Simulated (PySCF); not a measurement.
# UMP2/pc-1 run of C2H5GeS (SMILES C[C](=S)[GeH2])

Aim: the vertical ionisation energy of C2H5GeS at UMP2/pc-1, from 2 runs. Input form: a Python script.

Program for the calculation: PySCF 2.14.0.

## Step 1: Starting point

C2H5GeS has 9 atoms, charge 0, and is taken as a doublet. As SMILES, `C[C](=S)[GeH2]`. Geometry: a GFN2-xTB relaxation, a rough one for these elements and not checked as a minimum.

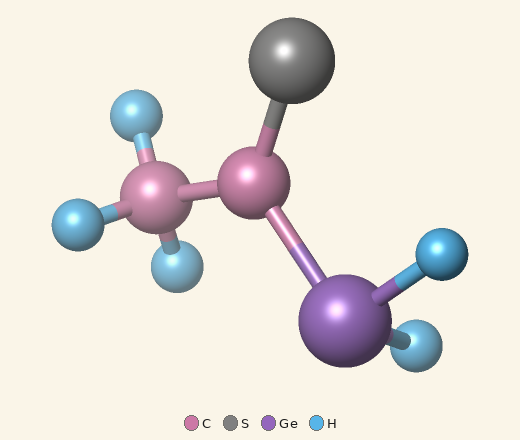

The structure, seen from a chosen angle (carbon pink, sulfur grey, germanium purple, hydrogen blue).

## Step 2: A single-point energy at UMP2/pc-1

run.py reads:

```python
from pyscf import gto, scf, mp

molecule = gto.M(
    atom='''
C    0.020380   0.755140  -1.115310
C    0.464110   0.077920   0.118010
S    2.001690  -0.180590   0.544310
Ge  -0.844580  -0.496640   1.515280
H    0.767580   0.689190  -1.905880
H   -0.927200   0.334810  -1.456180
H   -0.149330   1.811850  -0.891250
H   -1.456560  -1.710440   0.744570
H    0.123910  -1.281240   2.446460
''',
    verbose=4,
    basis='pc-1',
    spin=1,
    max_memory=1860,
)

mf = scf.UHF(molecule)
mf.conv_tol = 1e-10
mf.kernel()
if not mf.converged:
    mf = mf.newton().run(mf.mo_coeff, mf.mo_occ)

pt = mp.MP2(mf, frozen=16).run()
e_final = pt.e_tot
print('E = %.10f Eh' % e_final)
```

On the command line:

```
$ OMP_NUM_THREADS=1 python run.py
```

What it wrote:

```text
PySCF version 2.14.0

[... 149 lines left out ...]
converged SCF energy = -2551.32048206681  <S^2> = 0.94898832  2S+1 = 2.1899665
[... 1 line left out ...]
******** <class 'pyscf.mp.ump2.UMP2'> ********
nocc = (np.int64(17), np.int64(16)), nmo = (82, 82)
frozen orbitals 16
E(UMP2) = -2551.81028000248  E_corr = -0.489797935670961
E(SCS-UMP2) = -2551.80499098739  E_corr = -0.48450892058143
E_corr(same-spin) = -0.119133002565834
E_corr(oppo-spin) = -0.370664933105127
E = -2551.8102800025 Eh
```

Wall time 7.5 s (1 thread of Arm Neoverse V1, shared host); peak memory 0.27 GiB.

## Step 3: The singlet cation, same level

mol.xyz reads:

```xyz
9
C2H5GeS
C      0.020380     0.755140    -1.115310
C      0.464110     0.077920     0.118010
S      2.001690    -0.180590     0.544310
Ge    -0.844580    -0.496640     1.515280
H      0.767580     0.689190    -1.905880
H     -0.927200     0.334810    -1.456180
H     -0.149330     1.811850    -0.891250
H     -1.456560    -1.710440     0.744570
H      0.123910    -1.281240     2.446460
```

calc.py reads:

```python
from pyscf import gto, mp

molecule = gto.Mole()
molecule.atom = 'mol.xyz'
molecule.spin = 0
molecule.max_memory = 1860
molecule.verbose = 3
molecule.basis = 'pc-1'
molecule.charge = 1
molecule.build()

mf = molecule.RHF()
mf.conv_tol = 1e-10
mf.kernel()
if not mf.converged:
    mf = mf.newton().run(mf.mo_coeff, mf.mo_occ)

pt = mp.MP2(mf, frozen=16).run()
etot = pt.e_tot
print('Final energy', etot)
```

On the command line:

```
$ OMP_NUM_THREADS=1 python calc.py
```

What it wrote:

```text
converged SCF energy = -2551.00902837518
E(RMP2) = -2551.52972651601  E_corr = -0.520698140833877
E(SCS-RMP2) = -2551.52520117793  E_corr = -0.516172802753033
Final energy -2551.529726516009
```

Wall time 4.2 s (1 thread of Arm Neoverse V1, shared host); peak memory 0.25 GiB.

## Step 4: Summary of results

Level: UMP2/pc-1, 16 core orbitals frozen.

| quantity | value |
| --- | --- |
| doublet C2H5GeS: total energy | -2551.81028 Eh |
| doublet C2H5GeS: dipole moment (Hartree–Fock density) | 2.47 D |
| doublet C2H5GeS: HOMO energy (Hartree–Fock orbitals) (highest over α and β) | -8.78 eV |
| doublet C2H5GeS: LUMO energy (Hartree–Fock orbitals) (lowest over α and β) | 0.02 eV |
| doublet C2H5GeS: correlation energy (16 core orbitals frozen) | -489.8 mEh |
| doublet C2H5GeS: ⟨S²⟩ of the reference determinant | 0.949 |
| singlet cation: total energy | -2551.52973 Eh |
| singlet cation: HOMO energy (Hartree–Fock orbitals) | -14.61 eV |
| singlet cation: LUMO energy (Hartree–Fock orbitals) | -7.48 eV |
| singlet cation: HOMO–LUMO gap (Hartree–Fock orbitals) | 7.12 eV |
| singlet cation: correlation energy (16 core orbitals frozen) | -520.7 mEh |
| vertical ionisation energy (to the singlet cation) | 7.634 eV |

What this shows: The vertical ionisation energy comes to 7.63 eV (737 kJ/mol). Only the singlet of the ionised species was computed; a triplet could lie lower. ⟨S²⟩ (doublet C2H5GeS) is 0.95 where a pure doublet has 0.75: the reference is spin-contaminated. Mulliken charges (doublet C2H5GeS) of the mean-field density run from -0.53 on C2 to +0.27 on Ge4; they depend strongly on the basis. Mulliken charges (singlet cation) of the mean-field density run from -0.53 on C2 to +0.53 on Ge4; they depend strongly on the basis.
